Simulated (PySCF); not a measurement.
# C4H9N3Si: NMR shielding calculation

System: C4H9N3Si.
Method: GIAO PBE0/pcSseg-1 NMR shielding, non-relativistic, gas phase (PySCF 2.14.0).

The geometry comes from this level: GFN2-xTB, coordinate held. Figures and captions count atoms from 1; the log counts them from 0 in places.

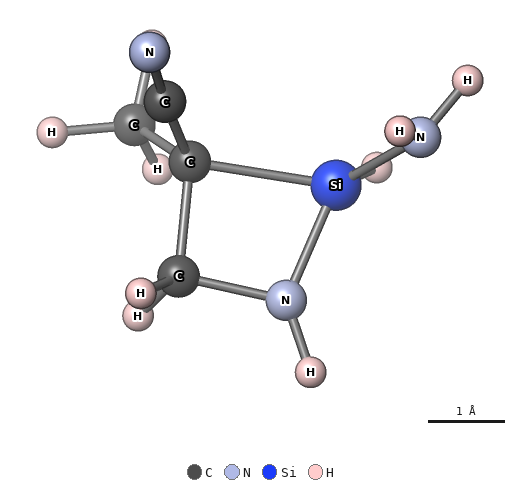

The structure as given in the input (ball-and-stick view, seen at a tilt).

Input
```
{"job": {"kind": "nmr", "xc": "PBE0", "basis": "pcSseg-1", "every": 1, "pop": false}, "charge": 0, "multiplicity": 1}
C     -1.986766     0.406672    -0.108328
C     -0.600175    -0.051484     0.322331
C     -0.389909     0.180054     1.709456
N     -0.166036     0.397446     2.813638
C     -0.240424    -1.494320    -0.081414
N      0.979009    -1.178898    -0.804477
Si     0.931351     0.529870    -0.739668
N      2.328612     1.228526    -0.041690
H     -2.760143    -0.167728     0.402972
H     -2.129003     1.459811     0.128122
H     -2.106392     0.273125    -1.181687
H     -0.054522    -2.161303     0.767295
H     -1.011646    -1.941336    -0.717915
H      1.494029    -1.890752    -1.293875
H      0.557477     1.329209    -1.903250
H      2.640998     0.914272     0.863476
H      2.520358     2.207026    -0.166246
```

The first line tells a small driver script what to run in PySCF; the rest is the geometry in Å.

Machine: 1 CPU thread, shared host.

Launched with:
```bash
OMP_NUM_THREADS=1 python <driver script> task.json out
```

Log
```
coarse grid: 14736 points
cycle   1  E = -610.9334528817  dE =  1.136e+00  |g| = 6.381e-01  |ddm| = 3.844e+00
cycle   2  E = -610.7877907208  dE =  1.457e-01  |g| = 1.051e+00  |ddm| = 1.479e+00
cycle   3  E = -611.0152291871  dE = -2.274e-01  |g| = 2.249e-01  |ddm| = 9.911e-01
cycle   4  E = -611.0258304939  dE = -1.060e-02  |g| = 6.052e-02  |ddm| = 2.060e-01
cycle   5  E = -611.0265602045  dE = -7.297e-04  |g| = 1.736e-02  |ddm| = 6.558e-02
cycle   6  E = -611.0266284866  dE = -6.828e-05  |g| = 3.734e-03  |ddm| = 1.883e-02
cycle   7  E = -611.0266314282  dE = -2.942e-06  |g| = 1.050e-03  |ddm| = 3.681e-03
final grid: 138088 points
cycle   8  E = -611.0676514306  dE = -3.158e-05  |g| = 8.666e-03  |ddm| = 2.904e-02
cycle   9  E = -611.0676425200  dE =  8.911e-06  |g| = 1.080e-02  |ddm| = 1.619e-02
cycle  10  E = -611.0676689253  dE = -2.641e-05  |g| = 1.181e-03  |ddm| = 8.912e-03
cycle  11  E = -611.0676691557  dE = -2.305e-07  |g| = 5.605e-04  |ddm| = 1.265e-03
cycle  12  E = -611.0676692173  dE = -6.160e-08  |g| = 1.488e-04  |ddm| = 4.642e-04
cycle  13  E = -611.0676692220  dE = -4.630e-09  |g| = 3.945e-05  |ddm| = 1.406e-04
cycle  14  E = -611.0676692223  dE = -3.427e-10  |g| = 1.097e-05  |ddm| = 4.752e-05
```

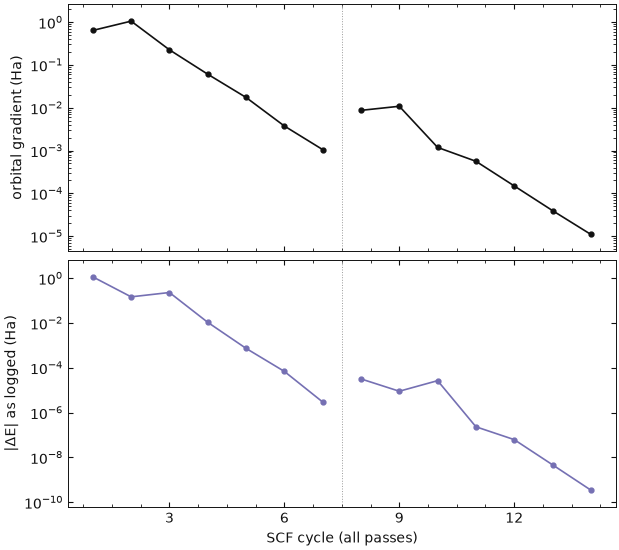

Convergence of the self-consistent field: orbital gradient and size of the energy change against the SCF cycle. The dotted line marks the change from a coarse to the final integration grid. The first 7 cycles use a coarse grid, the final grid takes over at cycle 8, and the field converges after 14 cycles in all.

```
converged SCF energy = -611.0676692223

GIAO shielding tensors (ppm)
atom      isotropic    diamagn.    paramagn.     s11        s22        s33       span
  0 C      165.481     242.353     -76.872    149.325    163.076    184.041     34.716
  1 C      158.321     256.894     -98.573    135.264    166.370    173.329     38.065
  2 C       56.739     260.272    -203.533    -64.767    -59.420    294.405    359.172
  3 N      -26.932     342.403    -369.335   -185.564   -165.950    270.719    456.283
  4 C      130.939     246.505    -115.566    117.568    129.436    145.812     28.243
  5 N      219.776     323.637    -103.860    165.119    218.445    275.764    110.645
  6 Si     367.866     879.941    -512.074    337.462    367.380    398.757     61.294
  7 N      225.221     319.654     -94.433    200.145    219.371    256.147     56.002
  8 H       30.056      28.496       1.559     25.894     27.805     36.468     10.574
  9 H       30.317      28.867       1.449     25.973     28.181     36.797     10.824
 10 H       30.448      29.570       0.878     26.059     28.676     36.608     10.548
 11 H       28.014      30.886      -2.872     24.627     26.401     33.015      8.388
 12 H       28.493      31.258      -2.765     25.044     27.569     32.866      7.822
 13 H       30.952      32.205      -1.253     22.493     26.948     43.415     20.922
 14 H       26.503      29.862      -3.359     22.868     24.898     31.743      8.874
 15 H       29.705      31.945      -2.240     23.113     26.602     39.400     16.286
 16 H       30.247      30.119       0.128     24.054     25.204     41.483     17.429
```

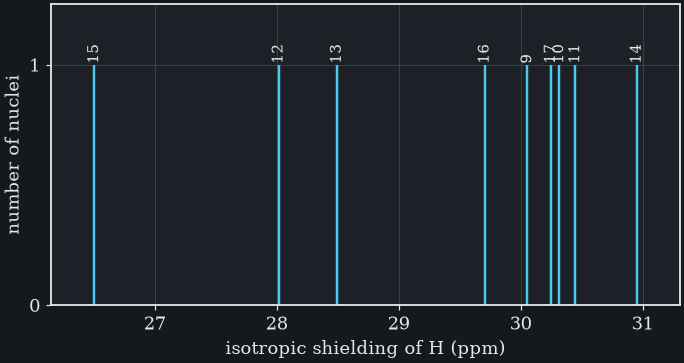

Isotropic shieldings of the hydrogen nuclei in this fixed geometry, labelled by atom number; shielding grows to the right, so chemical shift grows to the left. The least shielded is H15 (26.5 ppm), the most shielded H14 (31.0 ppm).

Results in brief

```json
{"quantity": "outcome", "value": "converged"}
{"quantity": "total energy", "value": "−611.067669 hartree"}
{"quantity": "HOMO", "value": "−7.08 eV"}
{"quantity": "LUMO", "value": "0.49 eV"}
{"quantity": "dipole moment", "value": "3.71 D"}
{"quantity": "isotropic shielding, C", "value": "56.7 to 165.5 ppm"}
{"quantity": "isotropic shielding, N", "value": "−26.9 to 225.2 ppm"}
{"quantity": "isotropic shielding, Si", "value": "367.9 ppm"}
{"quantity": "isotropic shielding, H", "value": "26.5 to 31.0 ppm"}
{"quantity": "wall time", "value": "43 s"}
{"quantity": "peak memory", "value": "0.89 GiB"}
```

Hardware used: one thread of Arm Neoverse N1. The machine was shared with other jobs.
